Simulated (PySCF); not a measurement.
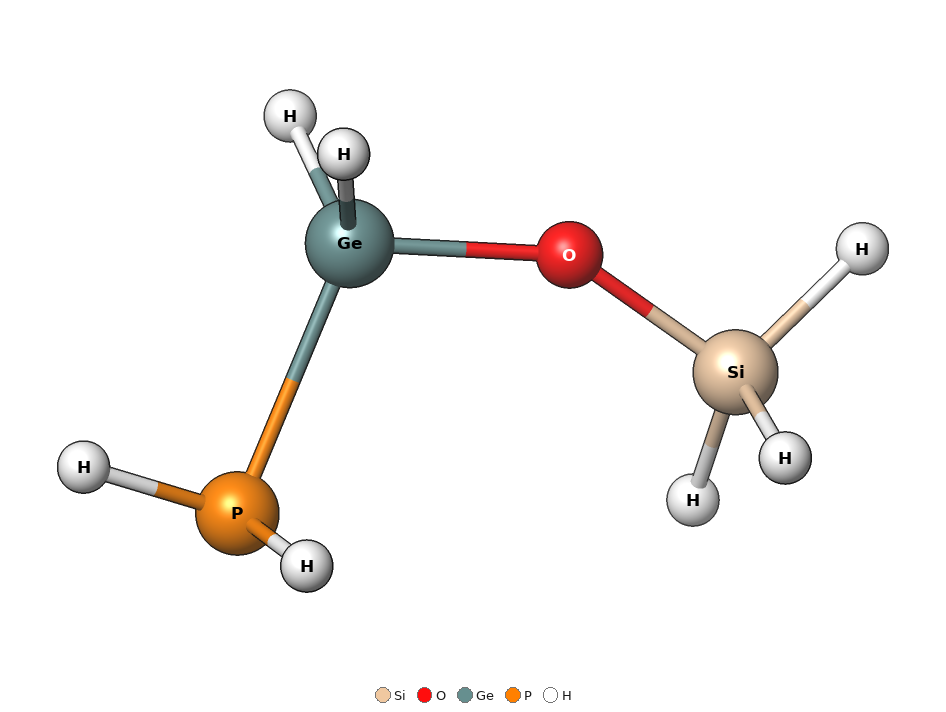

The picture shows a molecular structure as a ball-and-stick model. Every bond is drawn as one stick, whatever its order.

Computed geometry: GFN2-xTB optimisation. No frequency run is at hand to confirm it as a minimum.

Describe the molecule.

It has 11 atoms: 1 germanium, 7 hydrogen, 1 oxygen, 1 phosphorus and 1 silicon (GeH₇OPSi). SMILES: `[SiH3][O][GeH2][PH2]`. Among its groups: Si–H bond, Si–O bond. This geometry has C1 symmetry. Coordination: 1 Si tetrahedral; 1 O bent; 1 Ge tetrahedral; 1 P trigonal pyramidal.

More results for the same structure follow; atom numbers are the same in all pictures, views and colours differ.

NMR shielding

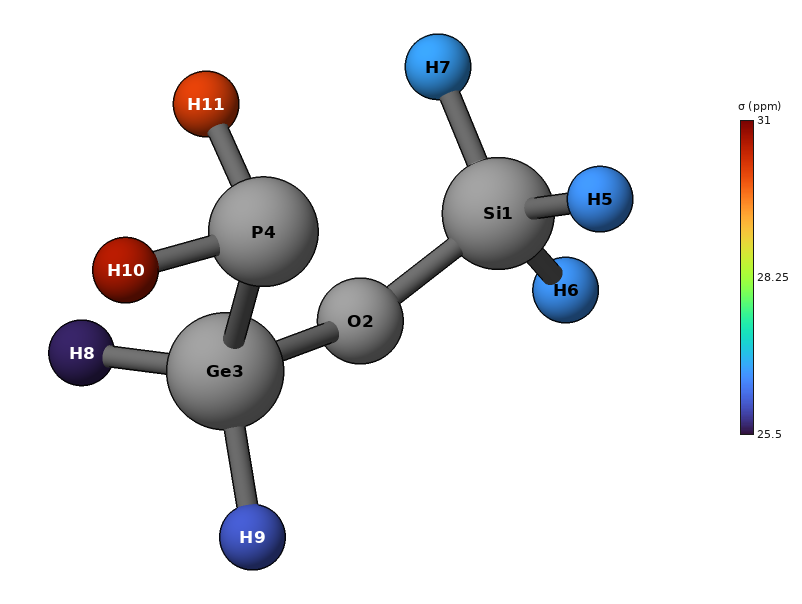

Atoms are coloured by their isotropic NMR shieldings (H only, the others grey). No frequency run is at hand to confirm it as a minimum. Properties computed with GIAO PBE0/pcSseg-1 NMR shielding, non-relativistic, gas phase (PySCF 2.14.0).

Give the isotropic NMR shieldings of the H atoms atom by atom.

```tsv
atom	σ (ppm)
H5	26.57
H6	26.59
H7	26.67
H8	25.63
H9	26.07
H10	30.58
H11	30.14
```

Electronic properties

No frequency run is at hand to confirm it as a minimum. Properties computed with PBE0/def2-SVPD, gas phase (PySCF 2.14.0). Excitations: vertical, linear response.

> Estimate the dipole moment.

1.46 D.

> Give the HOMO energy (Kohn–Sham orbital) at this level.

−7.77 eV.

> Estimate the brightest of the 6 lowest singlets.

6.86 eV.

> What is the lowest vertical singlet excitation?

6.18 eV.

Charges

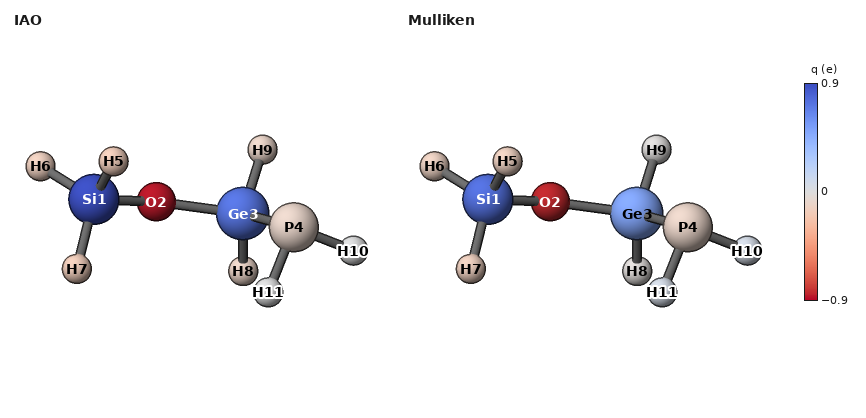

Atomic charges of one calculation by 2 schemes, on one colour scale. No frequency run is at hand to confirm it as a minimum. Method: PBE0/pcSseg-1 (PySCF 2.14.0).

> Which scheme gives the most polar picture (largest mean size of the charges)?

The IAO charges are the largest in size here.

> On which atom do the schemes disagree most?

On Ge3 (from 0.49 to 0.72 e).

List the charges (e), one line for each set of equivalent atoms.

```csv
atom,IAO,Mulliken
Si1,0.88,0.74
O2,−0.86,−0.84
Ge3,0.72,0.49
P4,−0.09,−0.10
H5,−0.16,−0.13
H6,−0.14,−0.12
H7,−0.16,−0.14
H8,−0.10,−0.02
H9,−0.10,−0.01
H10,0.00,0.06
H11,0.00,0.06
```

Mulliken values depend strongly on the basis set and can even reverse the polarity of a bond. The geometry is semi-empirical. Around Ge, P, Si such bond lengths and angles can be off by a tenth of an ångström or more and by several degrees, and values that hang on the shape move with them.

Wall time of the runs with 11 atoms in the input: PBE0/pcSseg-1 NMR shielding, 17 s; TDDFT PBE0/def2-SVPD, 21 s. They ran on one thread of Arm Neoverse V2. The times give a sense of scale, and aren't a controlled comparison. The hosts were shared with other jobs, which can slow a run.
